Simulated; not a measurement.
# KBiO3 (model cell, started as cubic perovskite with Bi in the octahedra): phonons and vibrational spectra, part 2 of 2

Wanted: vibrations and spectra of KBiO3 (model cell, started as cubic perovskite with Bi in the octahedra); the cell is already relaxed. After the zone centre comes a 4×4×4 q mesh on a 8×8×8 k mesh.

DFT PBEsol, scalar-relativistic, plane waves, PAW; PAW set soft_1.

So far. Step 2 (Modes at Γ): Before it was imposed, the acoustic sum rule was missed by 2.8e-5 eV/Å². Small misses are needed for a sound result but don't prove that mesh and cutoff are converged. The lowest optical mode is real, 102 cm⁻¹.

The structure was built from a prototype and need not be the compound's stable phase.

**3. The dispersion**

Stability and thermal properties need the whole zone. Linear response on a 4×4×4 q mesh gives force constants as far as a supercell of that size would.

input.yaml reads:

```yaml
crystal:
  lattice:
    - [4.2031162942, 0.0, 0.0]
    - [0.0, 4.2031162942, 0.0]
    - [0.0, 0.0, 4.2031162942]
  atoms:
    - { symbol: K, position: [0.0, 0.0, 0.0] }
    - { symbol: Bi, position: [0.5, 0.5, 0.5] }
    - { symbol: O, position: [0.5, 0.5, 0.0] }
    - { symbol: O, position: [0.5, 0.0, 0.5] }
    - { symbol: O, position: [0.0, 0.5, 0.5] }
kpoints:
  mp_grid: { grid: [8, 8, 8] }
hamiltonian:
  xc: pbesol
  pseudopotentials: { kind: paw, paw: { folder: soft_1 }, xc_functional: pbe }
scf:
  occupations: { method: methfessel_paxton, width: 0.2 }
output:
  eigenvalues: true
phonons:
  method: dfpt
  qmesh: [4, 4, 4]
  temperatures: { t_max: 1000, t_step: 50 }
  qpath:
    path:
      - [[0.0, 0.0, 0.0], [0.0, 0.5, 0.0], [0.5, 0.5, 0.0], [0.0, 0.0, 0.0], [0.5, 0.5, 0.5], [0.0, 0.5, 0.0]]
      - [[0.5, 0.5, 0.5], [0.5, 0.5, 0.0]]
    npoints: 10
```

Command:

```bash
dft run input.yaml --threads 4 --pin off --max-ram 16384MiB --backend cpu --events-out ev --progress --plain --runs-dir out
```

Numbers of over 12 decimals in the logs are rounded to 6 here.

What it wrote:

```text
[...]
Crystal: 5 atoms, lattice volume = 74.253 Å³
Basis set: ecut = 420 eV, 1419 PW (Γ), exchange–correlation on 60×60×60 points (8 copies of the dense FFT grid, shifted against one another)
Bands: 26, of which v1, the nominal top of the filled ones, is band 21 counted from 1 (20 counted from 0)
Symmetry: 48 space group operations
k-points: 35 of 512
[...]
SCF iter   1: F=—  HF=-15442.248952 eV  |F-HF|=—  |Δ(HF+E_count)|=         —  Δρ=6.09e-2  dr2=2.82e0  ethr=3.10e-3  ⟨swp⟩=5.5  Hψ=4237  notcnv=0
[...]
SCF iter  12: F=-15441.033521 eV  HF=-15441.033521 eV  |F-HF|=5.46e-12  |Δ(HF+E_count)|=  6.00e-11  S|Δr|=    0.00e0  Δρ=5.29e-8  dr2=1.44e-12  ethr=1.00e-12  ⟨swp⟩=11.1  Hψ=4733  notcnv=0
SCF 1 converged in 12 iterations: F = -15441.033521 eV  dr2 = 1.44e-12
[...]
iter 1 solved again at ethr=2.23e-8 eV; its pass at ethr=3.10e-3 eV (dr2=9.35e-6 eV) is discarded
SCF iter   1: F=—  HF=-15441.033523 eV  |F-HF|=—  |Δ(HF+E_count)|=         —  Δρ=4.14e-7  dr2=7.69e-11  ethr=2.23e-8  ⟨swp⟩=3.8  Hψ=7232  notcnv=0
eigensolver tolerance schedule: the retry pair's looser diagonalisation over-reported the residual by 121474.55 of it (diagonalisation noise at 6.82 of the residual, at the tolerance the schedule requests for it); recorded, not acted on — ethr = c·dr2/N_el stays at c = 1.0e-1
[...]
SCF iter   2: F=—  HF=-15441.033521 eV  |F-HF|=—  |Δ(HF+E_count)|=   1.99e-6  S|Δr|=    0.00e0  Δρ=5.74e-7  dr2=1.48e-10  ethr=1.00e-12  ⟨swp⟩=3.4  Hψ=1974  notcnv=0
[...]
SCF iter   5: F=-15441.033521 eV  HF=-15441.033521 eV  |F-HF|=1.82e-12  |Δ(HF+E_count)|=    0.00e0  S|Δr|=    0.00e0  Δρ=6.85e-8  dr2=2.14e-12  ethr=1.00e-12  ⟨swp⟩=2.8  Hψ=1901  notcnv=0
SCF 2 converged in 5 iterations: F = -15441.033521 eV  dr2 = 2.14e-12
phonons: the bands overlap, so this run is a metal and interpolates without the dipole-dipole term. If the crystal is really an insulator or semiconductor, its LO-TO splitting is missing
NSCF: frozen V_eff on 35 k-points
[...]
DFPT response loops at q = (0, 0, 0) (fractional): preconditioner auto → Kerker (q_TF=auto, 2.481 Å⁻¹) (partly filled bands, converged f_vac=0.023); β = 1.00, the filter's whole step (`scf.mixing.beta` (0.50) is not read by the response loops under this deck's `scf.mixing.preconditioner`; to damp them name `kerker` or `kerker_dos`, under which they read `scf.mixing.beta`, and type it under 1.00, their step now; both keys bind the ground state too); Broyden in place of MSR1
[...]
SCF converged after 12 iterations
[...]
Free energy (F): -15441.033521 eV
[...]
Internal energy: -15441.030039 eV  (E = F + TS)
E sigma→0 (E₀):  -15441.032650 eV
Entropy (-TS):   -0.003482 eV (-0.696 meV/atom)
Fermi energy:    7.032246 eV
[...]
--- Band table (eV; the first three rows and the last of 35) ---
  k-point 0: bands = [... 17 lower, 6.1580, 6.1580, 6.1835, 6.1835, 6.1835, 13.6273, 14.9932, 14.9932, ... 1 higher]
  k-point 1: bands = [... 17 lower, 6.1454, 6.1454, 6.1608, 6.1608, 6.2609, 13.8644, 15.1464, 15.1628, ... 1 higher]
  k-point 2: bands = [... 17 lower, 6.1047, 6.1047, 6.1170, 6.1170, 6.9670, 14.4301, 15.5685, 15.5876, ... 1 higher]
  k-point 34: bands = [... 17 lower, 6.0490, 7.0896, 7.0896, 7.0896, 12.3380, 12.3380, 12.3380, 12.6103, ... 1 higher]
--- Phonons (Γ-DFPT): 4 representative perturbations + reference (Σ response iterations 13) ---
  ASR residual: 2.781e-5 → 0.000e0 eV/Å²; symmetrization residual: 5.164e-6 eV/Å²
  ASR residual per site (eV/Å²): 1.26e-5 5.23e-6 2.78e-5 2.78e-5 2.78e-5
[...]
--- Phonons (arbitrary-q DFPT): 10 irreducible q on the 4×4×4 mesh ---
  q = [0.0000, 0.0000, 0.0000] (star 1, of the zone-centre solve; hermiticity 6.21e-7, symmetrization 2.20e-13): -0.00 0.00 0.00 101.95 101.95 101.95 120.11 120.11 120.11 131.11 131.11 131.11 548.70 548.70 548.70
  q = [0.0000, 0.0000, 0.2500] (star 6, 9 solved perturbations in 1560 linear systems a pass and spin channel, the states on 200 of 512 k-point pairs; hermiticity 8.36e-7, symmetrization 1.74e-13): 50.41 50.41 89.08 104.74 109.33 109.33 121.96 121.96 126.99 126.99 137.46 154.98 543.16 554.71 554.71
[...]
q = [0.0000, 0.2500, -0.5000] (star 12, 15 solved perturbations on 200 of 512 k-point pairs; hermiticity 7.77e-7, symmetrization 1.65e-14): -116.79 84.80 104.30 104.68 112.75 117.05 124.78 124.86 126.08 159.86 187.11 235.19 476.69 567.10 591.31
[...]
sum rule: each row above includes the acoustic sum rule's correction from the zone centre's row sums; it moved no ω² by more than (0.69 cm⁻¹)²
  mesh force constants: q→R imaginary residual 6.61e-19; ASR residual 2.781e-5 → 0.000e0 eV/Å²; symmetrization residual 1.066e-14 eV/Å²
  interpolated dispersion: 62 rows × 15 modes
  density of states and harmonic sums: on the 16×16×16 q-mesh, interpolated from the force constants of a 4×4×4 supercell (no non-analytic term)
  largest difference from the sums on the solved wave vectors: F 4.55e-2 eV, S 5.41e-5 and C_V 1.65e-5 eV/K
  zero-point energy: 0.188792 eV/cell   skipped modes (ω ≤ 0): 260, of them read as no rigid motion or as one in doubt: 257 (1.634e0 modes/cell left out, lowest -138.59 cm⁻¹)   left out of the sums: 1.09e-1 of the cell's modes: C_V's classical limit lies that fraction below 3 k_B per atom; for a crystal, a wire or a layer, F and S can be off by more, and a phonons.interpolated_qmesh denser along its periods is the remedy for the sampling
```

Elapsed: 10 min, on 4 threads of Arm Neoverse V2, shared host; peak memory 2.5 GiB.

Numbers from this step:

```
sum-rule residual before enforcement                    : 2.78e-5 eV/Å²
lowest frequency on the path                            : -138.6 cm⁻¹
highest frequency on the path or at a solved wavevector : 650.7 cm⁻¹
lowest mode on the q mesh (acoustic modes at Γ apart)   : -138.6 cm⁻¹
```

Frequencies (cm⁻¹) solved at each irreducible wavevector; negative means imaginary. Frequencies by wavevector, by row:

| q in reciprocal lattice units | star | mode 1 | mode 2 | mode 3 | mode 4 | mode 13 | mode 14 | mode 15 |
| --- | --- | --- | --- | --- | --- | --- | --- | --- |
| 0 0 0 | 1 | 0 | 0 | 0 | 102 | 548.7 | 548.7 | 548.7 |
| 0 0 0.25 | 6 | 50.4 | 50.4 | 89.1 | 104.7 | 543.2 | 554.7 | 554.7 |
| 0 0 -0.5 | 3 | 72.1 | 72.1 | 80.8 | 116.9 | 495.3 | 560.5 | 560.5 |
| 0 0.25 0.25 | 12 | -80.9 | 69.9 | 98.6 | 101.2 | 502 | 560.9 | 577.3 |
| 0 0.25 -0.5 | 12 | -116.8 | 84.8 | 104.3 | 104.7 | 476.7 | 567.1 | 591.3 |
| 0 -0.5 -0.5 | 3 | -136.8 | 92.8 | 92.8 | 93.4 | 436.4 | 573.7 | 622.3 |
| 0.25 0.25 0.25 | 8 | -92.9 | -65 | -65 | 109.5 | 505.9 | 505.9 | 607 |
| 0.25 0.25 -0.5 | 12 | -120 | -109.4 | -71.7 | 110.5 | 473.3 | 510.8 | 630.1 |
| 0.25 -0.5 -0.5 | 6 | -137.8 | -114.2 | -114.2 | 120.5 | 435.9 | 502.1 | 643.7 |
| -0.5 -0.5 -0.5 | 1 | -138.6 | -138.6 | -138.6 | 128.3 | 434.2 | 434.2 | 650.7 |

Interpolated from a 4×4×4 q mesh. Phonon branches along the path, in cm⁻¹:

| point | branch 1 | branch 2 | branch 3 | branch 4 | branch 12 | branch 13 | branch 14 | branch 15 |
| --- | --- | --- | --- | --- | --- | --- | --- | --- |
| Γ | 0 | 0 | 0 | 102 | 131 | 549 | 549 | 549 |
| X | 72 | 72 | 81 | 117 | 194 | 495 | 560 | 560 |
| M | -137 | 93 | 93 | 93 | 262 | 436 | 574 | 622 |
| Γ | 0 | 0 | 0 | 102 | 131 | 549 | 549 | 549 |
| R | -139 | -139 | -139 | 128 | 239 | 434 | 434 | 651 |
| X | 72 | 72 | 81 | 117 | 194 | 495 | 560 | 560 |
| jump to R | -139 | -139 | -139 | 128 | 239 | 434 | 434 | 651 |
| M | -137 | 93 | 93 | 93 | 262 | 436 | 574 | 622 |

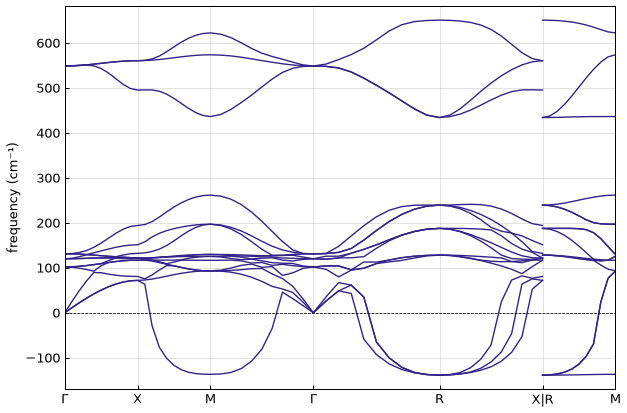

Phonon branches along the path.

The phonon density of states has structure finer than the step of the table below, so its rows give means over 50 cm⁻¹, whole bins alone (the curve runs from -135 to 655 cm⁻¹). Peaks (cm⁻¹: height): 115.0: 0.166, 555.0: 0.0330.

Tetrahedra on a 16×16×16 mesh, mean over bins of 10 cm-1. Interpolated from a 4×4×4 q mesh. Table of phonon density of states by wavenumber; means over each step:

| wavenumber (cm⁻¹) | phonon density of states (1/cm⁻¹/cell) |
| --- | --- |
| -100 | 0.0152 |
| -50 | 0.00706 |
| 0 | 0.00485 |
| 50 | 0.0161 |
| 100 | 0.0801 |
| 150 | 0.0636 |
| 200 | 0.0339 |
| 250 | 0.0117 |
| 300 | 0 |
| 350 | 0 |
| 400 | 0 |
| 450 | 0.00856 |
| 500 | 0.0143 |
| 550 | 0.0212 |
| 600 | 0.0111 |

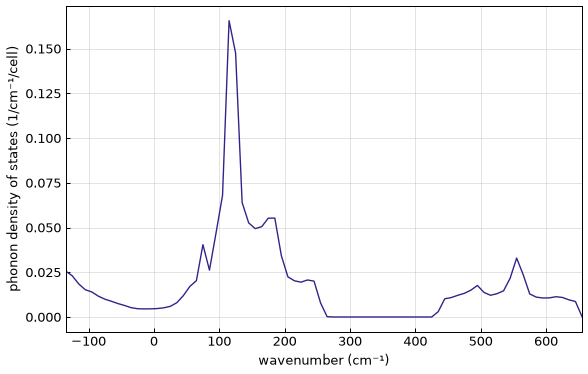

Phonon density of states against wavenumber.

The partial phonon density of states has structure finer than the step of the table below, so its rows give means over 50 cm⁻¹, whole bins alone (the curve runs from -148 to 680 cm⁻¹). Peaks (cm⁻¹: height): Bi 112.4: 0.0251, 180.1: 0.0320; K 117.6: 0.106; O -127.1: 0.0252, 70.7: 0.0221, 122.8: 0.0409, 154.0: 0.0269, 487.2: 0.0161, 554.9: 0.0291.

Phonopy on the run's constants, 13x13x13 mesh, Gaussian sigma 5.9 cm-1. Interpolated from a 4×4×4 q mesh. The partial phonon density of states by wavenumber; means over each step; values in 1/cm⁻¹/cell:

| wavenumber (cm⁻¹) | Bi | K | O |
| --- | --- | --- | --- |
| -100 | 1.7e-6 | 1.3e-5 | 0.0150 |
| -50 | 1.6e-5 | 2.8e-5 | 0.00825 |
| 0 | 1.7e-4 | 3.7e-5 | 0.00153 |
| 50 | 0.00574 | 0.00102 | 0.0114 |
| 100 | 0.0202 | 0.0365 | 0.0234 |
| 150 | 0.0194 | 0.0193 | 0.0242 |
| 200 | 0.0130 | 0.00282 | 0.0184 |
| 250 | 3.2e-4 | 2.0e-4 | 0.0113 |
| 300 | 0 | 0 | 4.1e-6 |
| 350 | 0 | 0 | 0 |
| 400 | 0 | 0 | 2.5e-5 |
| 450 | 2.4e-5 | 0 | 0.00853 |
| 500 | 1.8e-4 | 5.2e-6 | 0.0140 |
| 550 | 7.0e-4 | 0 | 0.0205 |
| 600 | 2.2e-4 | 0 | 0.0109 |
| 650 | 4.4e-5 | 0 | 0.00485 |

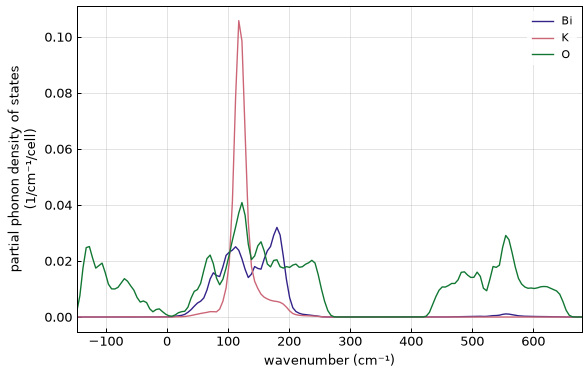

Partial phonon density of states against wavenumber.

Symmetry leaves 10 wavevectors to solve. The lowest mode among them, the acoustic zeros apart, lies at q = (-0.5, -0.5, -0.5) and is imaginary, 138.6i cm⁻¹, so the energy falls along it.

**4. What came out**

| Item | Value |
| --- | --- |
| space group (within 0.01 Å) | Pm-3m |
| volume per atom | 14.9 Å³ |
| electronic character | no gap on this mesh |
| highest optical mode at the zone centre (no LO-TO term) | 549 cm⁻¹ |
| lowest optical zone-centre mode | 102 cm⁻¹ |
| lowest mode on the q mesh (acoustic modes at Γ apart) | -139 cm⁻¹ |
| highest frequency on the path or at a solved wavevector | 651 cm⁻¹ |
| imaginary modes on the 4×4×4 q mesh | yes |

**Reading.** Modes are clearly imaginary (beyond 10i cm⁻¹) at 7 of the 10 irreducible wavevectors, most at q = (-0.5, -0.5, -0.5) (138.6i cm⁻¹), so this structure is not a minimum of the energy. The optical modes at Γ span 102 to 549 cm⁻¹. The highest mode in this list at Γ, 548.7 cm⁻¹, is mostly motion of O (95 % of the kinetic energy). With no gap, or one that is small against the smearing, the frequencies hang on the k mesh and the smearing, most of all near Kohn anomalies. Spin-orbit coupling is left out, which can matter for the heavy elements here. The PAW files were made for PBE and serve the other functionals too. A phonon run warned that its eigensolver left some bands unconverged in a pass. The starting cell was built on a prototype and not taken from a measurement, so the phase need not exist. These are harmonic frequencies at zero temperature: anharmonic shifts, linewidths and thermal expansion are left out.

[Logs are printed without paths, hosts, clocks, repeated set-up lines and the standing remarks that a program may print on its own settings, such as how far it seeks lower states.]

[Hosts, paths, dates, database ids (printed as entryN), source tags and the programs' standing remarks are cut or masked in the printed files.]
